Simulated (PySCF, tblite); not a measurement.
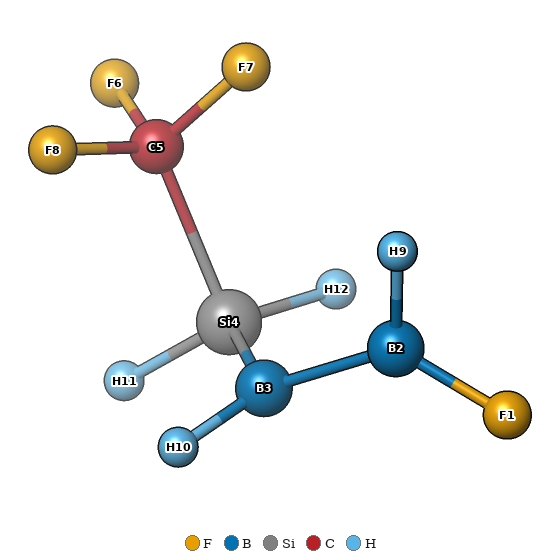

Geometry used (CH₄B₂F₄Si, SMILES FBB[SiH2]C(F)(F)F).

Kohn-Sham orbital energies near the frontier, B3LYP/def2-SVPD in PySCF 2.14.0, at a GFN2-xTB geometry (a minimum by its frequencies), isolated molecule; empty levels in grey, levels within 0.03 eV side by side.

Question: Where do the frontier orbitals lie?

Answer: HOMO at −8.47 eV, LUMO at −3.55 eV, 4.91 eV apart.

Question: On which atoms do HOMO and LUMO mostly sit?

Answer: HOMO: B3 26 %, B2 25 %, F1 16 %. LUMO: B3 51 %, Si4 15 %, B2 12 % (Löwdin shares).

Question: List the levels with the atoms that carry most of them (a dash for levels above zero or within 0.03 eV of another, where shares mean little).

Answer:
| orbital | energy (eV) | Löwdin shares |
| --- | --- | --- |
| LUMO+1 | −1.64 | B2 42 %, B3 17 %, F1 15 % |
| LUMO | −3.55 | B3 51 %, Si4 15 %, B2 12 % |
| HOMO | −8.47 | B3 26 %, B2 25 %, F1 16 % |
| HOMO−1 | −9.34 | Si4 20 %, C5 17 %, B3 14 % |
| HOMO−2 | −9.78 | Si4 28 %, H12 20 %, B3 18 % |

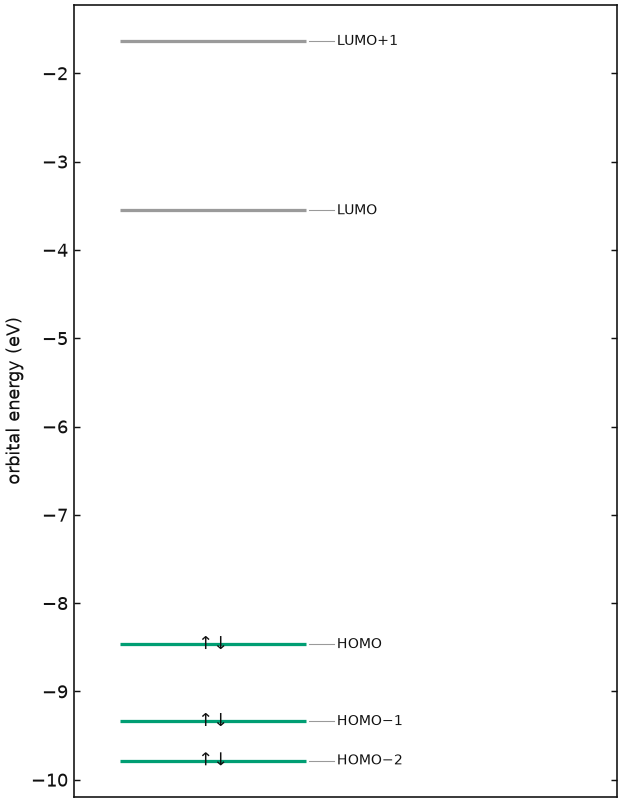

Caveats: the tight-binding geometry is rougher than a DFT one and adds to the error; one conformer of a flexible molecule; empty levels above zero depend strongly on the basis.

Wall times with 12 atoms in the input: TDDFT B3LYP/def2-SVPD in PySCF, 61 s, on one thread of Arm Neoverse N1. The hosts were shared with other jobs, which can slow a run.
